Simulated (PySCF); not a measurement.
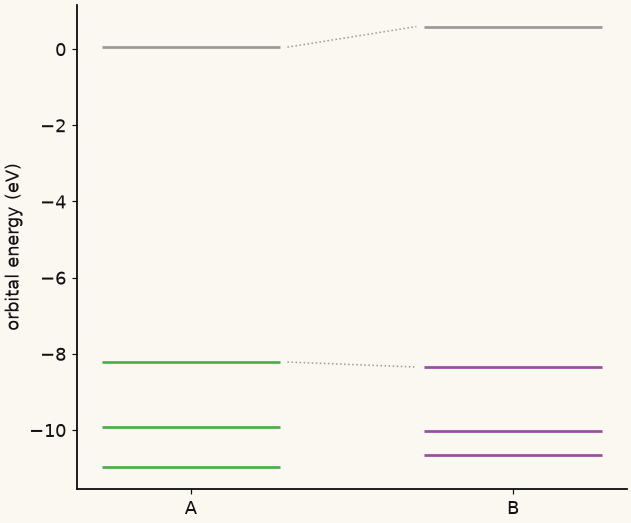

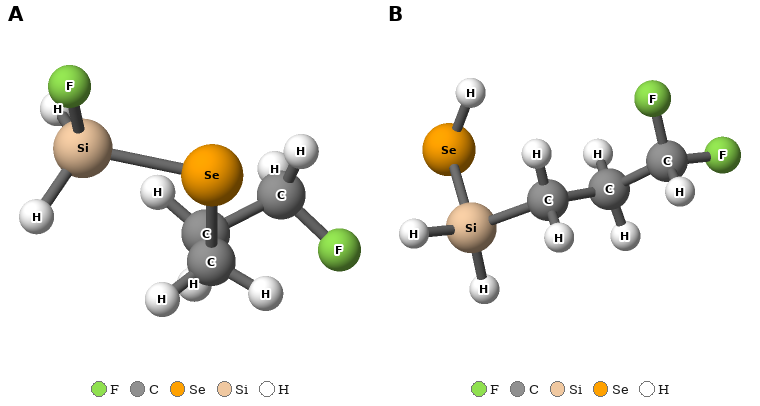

Related molecules: A is C₃H₈F₂SeSi, SMILES FCCC[Se][SiH2]F; B is C₃H₈F₂SeSi, SMILES FC(F)CC[SiH2][SeH]. Frontier orbital energies, CAM-B3LYP/def2-SVPD with PySCF 2.14.0, at a GFN2-xTB geometry (no frequency check); drawn are at most three filled levels and, in grey, the LUMO with any level within 0.03 eV of it; dotted lines join the HOMOs and the LUMOs.

Q: What does the change do to the frontier levels?

A: From A to B the HOMO falls by 0.13 eV and the LUMO rises by 0.54 eV, so the separation goes from 8.27 to 8.94 eV.

Caveats, for all or some of the runs: empty levels above zero depend strongly on the basis; one conformer of a flexible molecule; spin-orbit coupling is left out, and with Se it can shift these levels and split any degenerate set; the tight-binding geometry is rougher than a DFT one and adds to the error.

Of two timed runs behind this (TDDFT CAM-B3LYP/def2-SVPD; inputs of 15 atoms), the shorter took 1.8 min of wall time and the longer 1.9 min, on one thread of Arm Neoverse N1. The hosts were shared with other jobs.
